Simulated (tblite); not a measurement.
## Run report: C$_{4}$H$_{9}$O$_{2}$Si, geometry relaxation (part 1 of 2)

System: C$_{4}$H$_{9}$O$_{2}$Si, multiplicity 2.
Method: GFN2-xTB geometry optimisation, gas phase (tblite 0.8.0).

It belongs to a series of runs on one base structure; here: X = H replaced by OCOCH3.

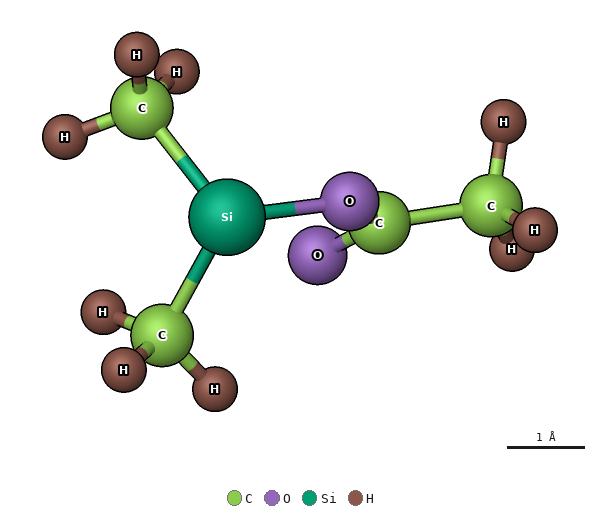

*The input geometry (ball-and-stick view, seen at a tilt).*

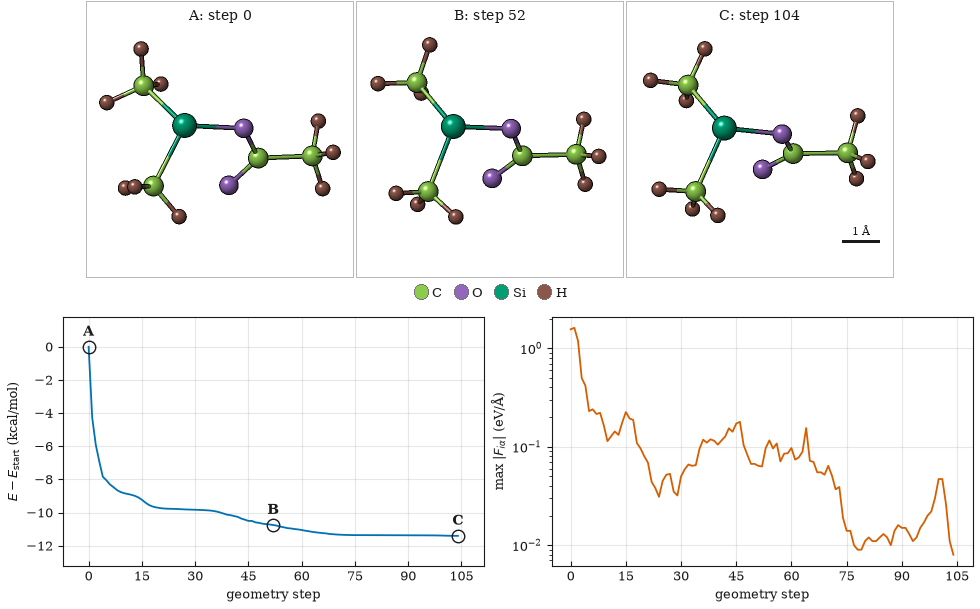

*Frames of the relaxation (ball-and-stick view, seen at a tilt) above the curves, on which the letters mark them (steps are counted from 0).*

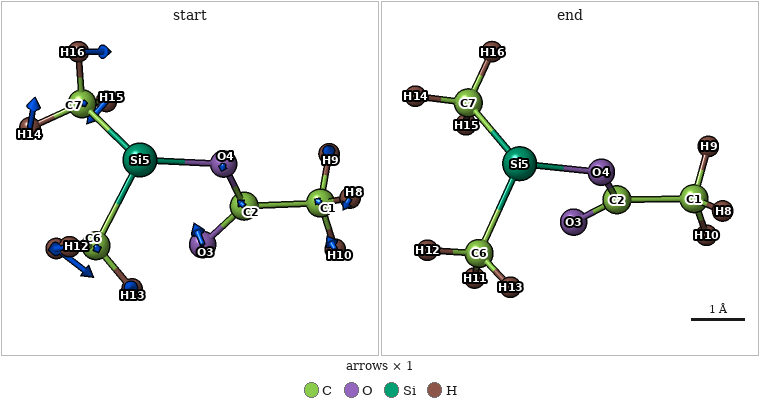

*Before (left) and after (right) the relaxation, at one scale (ball-and-stick view, seen at a tilt). The blue arrows give the displacements, at true length.*

Over 104 geometry steps the energy falls by 11.4 kcal/mol. The largest force component goes from 1.6 to 0.008 eV/Å. The largest move after the best rigid fit is that of H11, 0.93 Å. By element the largest moves are H 0.93 Å, O 0.53 Å, C 0.20 Å, Si 0.08 Å. Among the contacts that change: C2–O4 1.383 → 1.324 Å, Si5–C6 1.856 → 1.902 Å, C6–H12 1.126 → 1.085 Å, O4–Si5 1.732 → 1.691 Å. Among the angles that change: C6–Si5–C7 106.4° → 113.9°, O4–Si5–C6 114.3° → 109.2°, H9–C1–H10 114.0° → 109.2°. (Atoms are counted from 1 in the order of the input.)

These pictures come from the run below.

**Input**
```
{"job": {"kind": "relax", "xc": "GFN2-xTB", "basis": "xTB"}, "charge": 0, "multiplicity": 2}
C      2.989800    -0.080800     0.250200
C      1.489400    -0.191300     0.033700
O      1.011400    -0.605900    -1.015400
O      0.675800     0.179100     1.089500
Si    -1.054500     0.111500     1.076900
C     -1.752400    -1.403800     0.263200
C     -1.796100     1.582400     0.182100
H      3.166800    -0.392100     1.302700
H      3.265300     0.994300     0.192100
H      3.523000    -0.709300    -0.448800
H     -2.160600    -1.091000    -0.730700
H     -2.584300    -1.773700     0.926300
H     -0.998400    -2.173800     0.110700
H     -2.659700     1.257500    -0.427500
H     -1.004400     1.979100    -0.489500
H     -2.118700     2.326800     0.940500
```

The first line tells a small driver script what to run in tblite; the rest is the geometry in Å.

Launched with:
```bash
OMP_NUM_THREADS=1 python <driver script> task.json out
```

**The program's output**
```
step      E/eV     max force
  0    -625.50151    1.860
  1    -625.68619    1.821
  2    -625.75714    1.274
  3    -625.80156    0.534
  4    -625.84156    0.452
  5    -625.85062    0.241
  6    -625.86157    0.250
  7    -625.86869    0.259
  8    -625.87644    0.259
  9    -625.88132    0.180
 10    -625.88443    0.115
 11    -625.88647    0.140
 12    -625.88856    0.162
 13    -625.89132    0.141
 14    -625.89549    0.179
 15    -625.90159    0.226
 16    -625.90908    0.212
 17    -625.91540    0.189
 18    -625.91924    0.122
 19    -625.92157    0.100
 20    -625.92316    0.105
 21    -625.92433    0.084
 22    -625.92496    0.046
 23    -625.92525    0.044
 24    -625.92548    0.041
 25    -625.92581    0.058
 26    -625.92628    0.072
 27    -625.92680    0.061
 28    -625.92718    0.045
 29    -625.92745    0.043
 30    -625.92773    0.055
 31    -625.92808    0.077
 32    -625.92852    0.085
 33    -625.92900    0.075
 34    -625.92961    0.085
 35    -625.93060    0.112
 36    -625.93233    0.131
 37    -625.93476    0.135
 38    -625.93768    0.151
 39    -625.94068    0.131
 40    -625.94198    0.134
 41    -625.94421    0.136
 42    -625.94635    0.149
 43    -625.95087    0.159
 44    -625.95369    0.146
 45    -625.95689    0.173
 46    -625.95701    0.210
 47    -625.96068    0.105
 48    -625.96204    0.084
 49    -625.96423    0.071
 50    -625.96524    0.071
 51    -625.96635    0.073
 52    -625.96762    0.070
 53    -625.96921    0.099
 54    -625.97183    0.131
 55    -625.97365    0.098
 56    -625.97573    0.110
 57    -625.97667    0.075
 58    -625.97814    0.095
 59    -625.97919    0.120
 60    -625.98066    0.122
 61    -625.98250    0.081
 62    -625.98389    0.090
 63    -625.98567    0.093
 64    -625.98680    0.169
 65    -625.98790    0.081
 66    -625.98893    0.092
 67    -625.98969    0.069
 68    -625.99125    0.071
 69    -625.99181    0.071
 70    -625.99261    0.071
 71    -625.99303    0.060
 72    -625.99346    0.037
 73    -625.99372    0.047
 74    -625.99394    0.024
 75    -625.99403    0.018
 76    -625.99406    0.017
 77    -625.99408    0.013
 78    -625.99411    0.010
 79    -625.99413    0.012
 80    -625.99416    0.014
 81    -625.99418    0.013
 82    -625.99421    0.013
 83    -625.99425    0.014
 84    -625.99429    0.013
 85    -625.99432    0.014
 86    -625.99435    0.013
 87    -625.99437    0.012
 88    -625.99442    0.015
 89    -625.99447    0.017
 90    -625.99452    0.016
 91    -625.99456    0.016
 92    -625.99458    0.014
 93    -625.99460    0.011
 94    -625.99464    0.013
 95    -625.99468    0.015
 96    -625.99473    0.020
 97    -625.99480    0.023
 98    -625.99490    0.028
 99    -625.99509    0.037
100    -625.99537    0.048
101    -625.99567    0.047
102    -625.99585    0.027
103    -625.99591    0.012
104    -625.99593    0.009
```

**Trajectory as extended XYZ (Å, eV, eV/Å), 14 of the 105 frames kept, from step=0 to step=104**
```
16
Properties=species:S:1:pos:R:3:forces:R:3 step=0 energy=-625.50151
C     2.9898   -0.0808    0.2502   -0.8890   0.6040   1.5180
C     1.4894   -0.1913    0.0337   -1.4510  -0.3000  -0.6610
O     1.0114   -0.6059   -1.0154    0.5420   0.6620   1.5590
O     0.6758    0.1791    1.0895    0.7680  -0.4210  -1.5100
Si   -1.0545    0.1115    1.0769    1.5290   0.1270   0.5740
C    -1.7524   -1.4038    0.2632   -1.1260  -0.6350  -0.1380
C    -1.7961    1.5824    0.1821   -0.0170   0.6930  -0.0730
H     3.1668   -0.3921    1.3027    0.1410   0.1180  -0.6680
H     3.2653    0.9943    0.1921   -0.0370  -0.7580  -0.1820
H     3.5230   -0.7093   -0.4488   -0.0040   0.1680  -0.0740
H    -2.1606   -1.0910   -0.7307    0.2140  -0.5780   0.8020
H    -2.5843   -1.7737    0.9263    0.7530  -0.0120  -1.0420
H    -0.9984   -2.1738    0.1107   -0.3150  -0.0450   0.0370
H    -2.6597    1.2575   -0.4275    0.4610   0.4060   0.4010
H    -1.0044    1.9791   -0.4895   -0.7520   0.1340   0.4290
H    -2.1187    2.3268    0.9405    0.1830  -0.1630  -0.9710
16
Properties=species:S:1:pos:R:3:forces:R:3 step=8 energy=-625.87644
C     2.9412   -0.0762    0.3007   -0.0450  -0.0540  -0.1700
C     1.4613   -0.1987    0.0101    0.0690  -0.0080  -0.0520
O     1.0041   -0.5976   -1.0308    0.0920   0.0980   0.2210
O     0.7104    0.1867    1.0328   -0.1960  -0.0460  -0.1040
Si   -0.9801    0.1084    1.0944   -0.0480   0.0050  -0.1070
C    -1.7526   -1.4336    0.2802    0.0480  -0.0510  -0.0140
C    -1.7568    1.6094    0.2047   -0.0020   0.0680  -0.0260
H     3.1728   -0.3946    1.3163   -0.0960   0.0380  -0.1100
H     3.2394    0.9662    0.1833   -0.0650  -0.0450   0.0600
H     3.4862   -0.6733   -0.4286    0.0240   0.0120   0.0920
H    -2.1549   -1.1515   -0.6915    0.0760  -0.0470  -0.0220
H    -2.5775   -1.8356    0.8574    0.0020  -0.0520   0.0710
H    -1.0278   -2.2260    0.1177    0.0040   0.0020   0.0480
H    -2.6168    1.2788   -0.3746    0.0390   0.0140   0.0390
H    -1.0481    2.0583   -0.4870    0.0410   0.0190  -0.0060
H    -2.1085    2.3883    0.8709    0.0560   0.0480   0.0800
16
Properties=species:S:1:pos:R:3:forces:R:3 step=16 energy=-625.90908
C     2.8985   -0.0725    0.2957    0.1070  -0.0600  -0.0490
C     1.4284   -0.1998   -0.0254    0.1790  -0.0480  -0.1020
O     0.9974   -0.5967   -1.0773   -0.0350   0.0790   0.1800
O     0.6612    0.1768    0.9886    0.0390  -0.0380  -0.1380
Si   -1.0183    0.1082    1.0390    0.0320   0.0050   0.1940
C    -1.7366   -1.4804    0.2863    0.0610  -0.0990  -0.0790
C    -1.7289    1.6646    0.2112   -0.0760   0.0400  -0.0710
H     3.0970   -0.4002    1.3107   -0.0760   0.0420   0.0980
H     3.1947    0.9710    0.2032   -0.0580   0.0160   0.0340
H     3.4980   -0.6626   -0.3937   -0.1100   0.0090  -0.0740
H    -2.0986   -1.2685   -0.7174   -0.0880  -0.0330   0.0020
H    -2.5504   -1.8890    0.8746   -0.0950   0.0380  -0.0400
H    -0.9876   -2.2588    0.1865    0.1210  -0.0150   0.0520
H    -2.6110    1.3725   -0.3500   -0.0880   0.0910  -0.0280
H    -1.0247    2.1077   -0.4881    0.0730  -0.0230  -0.0140
H    -2.0267    2.4369    0.9122    0.0150  -0.0050   0.0360
16
Properties=species:S:1:pos:R:3:forces:R:3 step=24 energy=-625.92548
C     2.8796   -0.0747    0.2953    0.0080   0.0060   0.0050
C     1.4191   -0.2037   -0.0530    0.0220   0.0060  -0.0050
O     0.9936   -0.5935   -1.1077   -0.0110   0.0130   0.0260
O     0.6412    0.1704    0.9536   -0.0160   0.0060  -0.0280
Si   -1.0393    0.1060    1.0182   -0.0110  -0.0020   0.0280
C    -1.7165   -1.5158    0.2871   -0.0050  -0.0060  -0.0020
C    -1.7227    1.6929    0.2110   -0.0070   0.0050  -0.0030
H     3.0365   -0.3962    1.3211    0.0290  -0.0180  -0.0030
H     3.1597    0.9749    0.2222    0.0050   0.0010  -0.0080
H     3.4878   -0.6561   -0.3920   -0.0300   0.0080   0.0050
H    -2.0713   -1.3590   -0.7292    0.0310   0.0140  -0.0230
H    -2.5440   -1.9119    0.8666   -0.0150  -0.0150   0.0000
H    -0.9371   -2.2719    0.2478   -0.0050  -0.0060   0.0130
H    -2.6306    1.4738   -0.3433   -0.0150   0.0000   0.0060
H    -0.9988    2.1152   -0.4831    0.0100  -0.0260  -0.0130
H    -1.9648    2.4585    0.9415    0.0110   0.0150   0.0030
16
Properties=species:S:1:pos:R:3:forces:R:3 step=32 energy=-625.92852
C     2.8769   -0.0727    0.2972   -0.0180   0.0000  -0.0130
C     1.4132   -0.1949   -0.0472   -0.0030   0.0020  -0.0260
O     0.9938   -0.5861   -1.1042   -0.0140  -0.0020   0.0110
O     0.6255    0.1841    0.9490    0.0660  -0.0090   0.0530
Si   -1.0541    0.1029    1.0309    0.0090   0.0160  -0.0320
C    -1.7138   -1.5212    0.2885   -0.0040  -0.0260  -0.0230
C    -1.7255    1.6916    0.2147   -0.0140   0.0270  -0.0110
H     3.0523   -0.4044    1.3169   -0.0210  -0.0060  -0.0030
H     3.1639    0.9751    0.2250   -0.0050  -0.0020   0.0020
H     3.4697   -0.6542   -0.4040   -0.0150   0.0180   0.0150
H    -2.0355   -1.3627   -0.7392    0.0300   0.0020  -0.0060
H    -2.5585   -1.9203    0.8409   -0.0170   0.0150   0.0050
H    -0.9350   -2.2794    0.2729   -0.0040   0.0130   0.0090
H    -2.6453    1.4908   -0.3282    0.0080  -0.0160   0.0310
H    -0.9971    2.0844   -0.4928   -0.0100  -0.0220  -0.0140
H    -1.9380    2.4756    0.9357    0.0110  -0.0090   0.0020
```

Timing: the GFN2-xTB geometry optimisation behind this (16 atoms in its input) needed 0.67 s on one thread of Arm Neoverse V1, with a peak memory of 0.18 GiB. The host was shared, so the time is rough.
